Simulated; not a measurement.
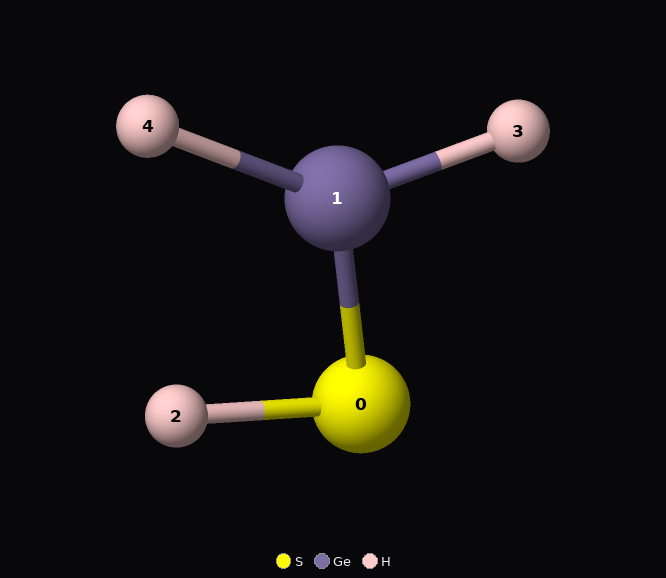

The structure as it stands in the input. Atoms are numbered from 0, in the order of the input.

Input file:

```yaml
crystal:
  periodic: [false, false, false]
  atoms:
    - {symbol: S, position_ang: [-0.214042, -1.219236, 0.419083]}
    - {symbol: Ge, position_ang: [-0.236641, 0.295066, -0.232751]}
    - {symbol: H, position_ang: [0.984482, -0.668722, 0.731532]}
    - {symbol: H, position_ang: [-1.458344, 0.141783, -0.724003]}
    - {symbol: H, position_ang: [0.924544, 1.451109, -0.193860]}
basis:
  gaussian: {orbitals: def2-SVP}
total_charge: 1
hamiltonian: {xc: pbe, dispersion: d4}
relax: {f_tol: 0.03, max_steps: 250}
```

Command:

```sh
dft run in.yaml --threads 2 --pin off --events-out ev --progress --plain --max-ram 4352MiB
```

Result (its end):

```
mean field -67370.70377380 eV, -2475.8276981841 hartree, gradient 3.0e-5 eV, S^2 0.000000; 1 other end points of the search recorded, 0 dependent functions left out
the calculation of the forces begins
reference -67370.70380072 eV, -2475.8276991734 hartree; 25, 25 occupied and 40, 40 virtual orbitals, 730 factors
Total energy: -67370.77320890 eV, -2475.8302498767 hartree
Atom 0 at     0.045512    -1.430653     0.626831 Å, force     0.014761    -0.021627     0.015883 eV/Å
Atom 1 at    -0.342947     0.433387    -0.339743 Å, force    -0.022455     0.007554    -0.013423 eV/Å
Atom 2 at     1.302114    -1.079362     1.050100 Å, force    -0.011044     0.003031    -0.006312 eV/Å
Atom 3 at    -1.722022     0.530417    -1.008706 Å, force     0.010496     0.003654     0.003230 eV/Å
Atom 4 at     0.717342     1.546211    -0.328481 Å, force     0.008241     0.007388     0.000622 eV/Å
Dipole moment:     0.167088     0.276134    -0.040916 e Å
```

Time and hardware: the calculation behind this (5 atoms in its input) needed 5.5 s of wall time on 2 threads of Arm Neoverse V1. The host was shared with other jobs. The program was a development build.
